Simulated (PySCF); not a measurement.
**C$_{6}$H$_{7}$BF$_{2}$: density, localisation and related maps**

```xyz
16

C    -2.7164   -1.1850    0.0892
C    -1.6048   -0.9733    0.4772
C    -0.2557   -0.6805    0.9286
C     0.3026    0.4687    0.1326
C    -0.3351    1.7861    0.4289
C     1.2720    0.3343   -0.7856
B     2.0408   -0.9270   -1.2137
F     2.9397   -0.8724   -2.1853
F     1.9259   -2.1389   -0.6885
H    -3.6886   -1.3971   -0.2424
H    -0.2951   -0.4097    1.9885
H     0.3536   -1.5759    0.8162
H     0.0242    2.5645   -0.2381
H    -1.4169    1.7002    0.3334
H    -0.1213    2.0781    1.4574
H     1.5674    1.2367   -1.3098
```

Geometry: GFN2-xTB.

Computed with PySCF, CAM-B3LYP/def2-SVPD, SCF density, gas phase.

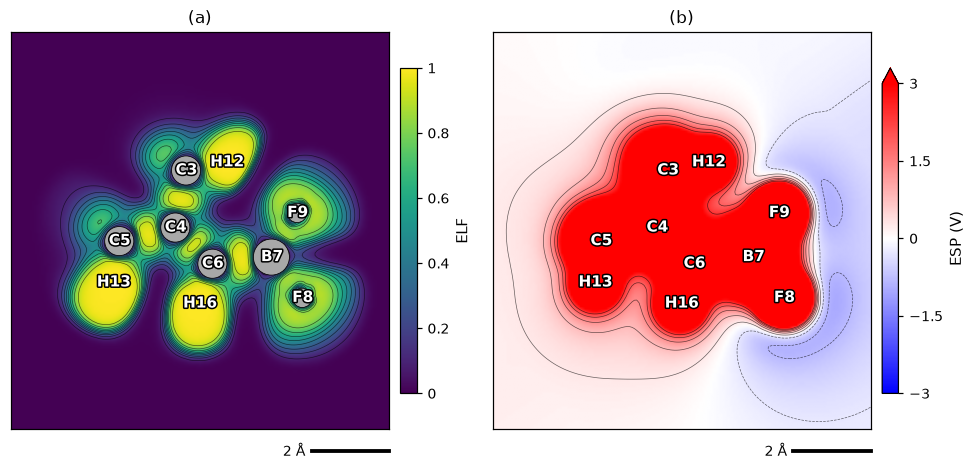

Figure 1. (a) ELF; (b) electrostatic potential on the plane of atoms C5, C4 and C6. Grey discs cover the atomic cores in the ELF map.

Q: What do the fields say about this system?

A:
- Atoms in the plane: C, B, F and H.
- B–F (1.32 Å): the ELF peaks at about 0.85 between the atoms: a polar covalent bond.
- C–B (1.54 Å): the ELF peaks at about 1 between the atoms, as expected for localised, covalent bonding.
- C–C (1.34 Å): the ELF peaks at about 0.95 between the atoms: a multiple bond.
- The ELF also peaks beside F8 and F9, away from the bonds: lone-pair regions.
- In this plane, outside the dense part of the molecule, the potential is most negative (−1.0 V) near F8.

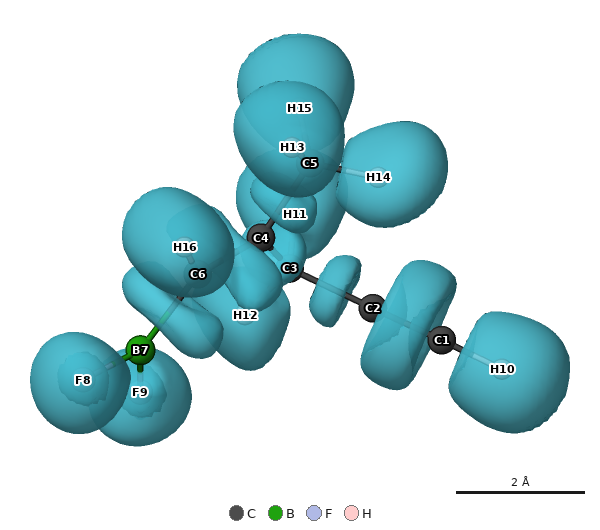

Figure 2. Isosurface of the ELF at 0.75 (cyan), seen at a tilt. Only the valence region is drawn (cores and ρ < 0.01 e/Å³ removed).

Q: Where are the electrons localised?

A: The ELF exceeds this value in one region between bonded B–C atoms (shared pairs), five regions between bonded C–C atoms (shared pairs), seven regions around hydrogen nuclei and two regions on F in which the atom's valence shell and bonds are merged.


C–C (1.20 Å): the ELF peaks at about 0.85 between the atoms: a short, multiple covalent bond.

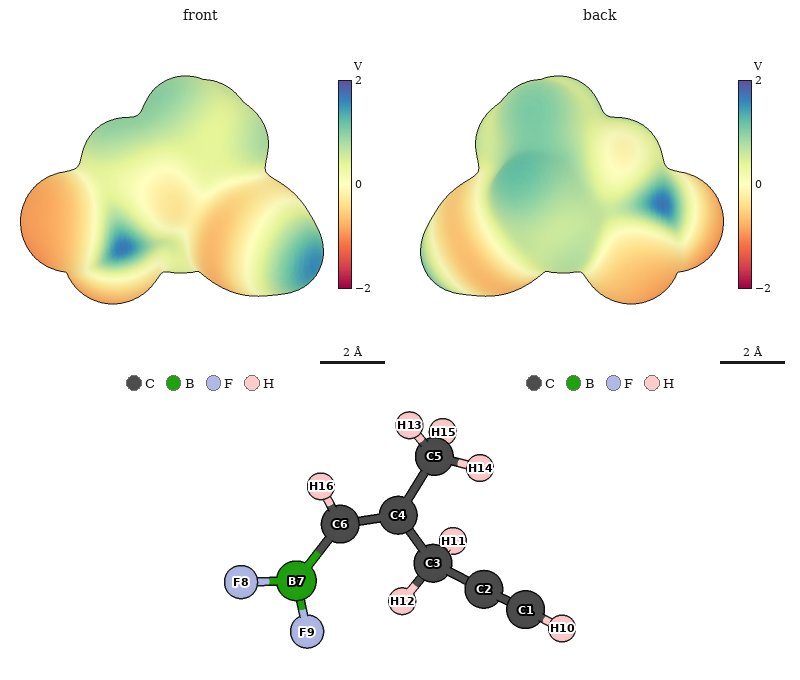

Figure 3. The electrostatic potential painted on the density surface at 0.002 e/bohr³, seen from the front and from behind; the colour scale runs from red (negative) to blue (positive). The bare structure is drawn below in the same view.

Q: Where is the surface potential most negative and most positive?

A: The most negative region (about −0.9 V, or −21 kcal/mol for a unit charge) lies over F8, the most positive (about +1.6 V, or +37 kcal/mol for a unit charge) over B7.

Q: What dipole moment does the calculation give?

A: Its dipole moment is 2.85 D.

Timing: the TDDFT CAM-B3LYP/def2-SVPD run behind this (16 atoms in its input) took 68 s of wall time on one thread of Arm Neoverse V1, with a peak memory of 1.1 GiB. The host was shared with other jobs.
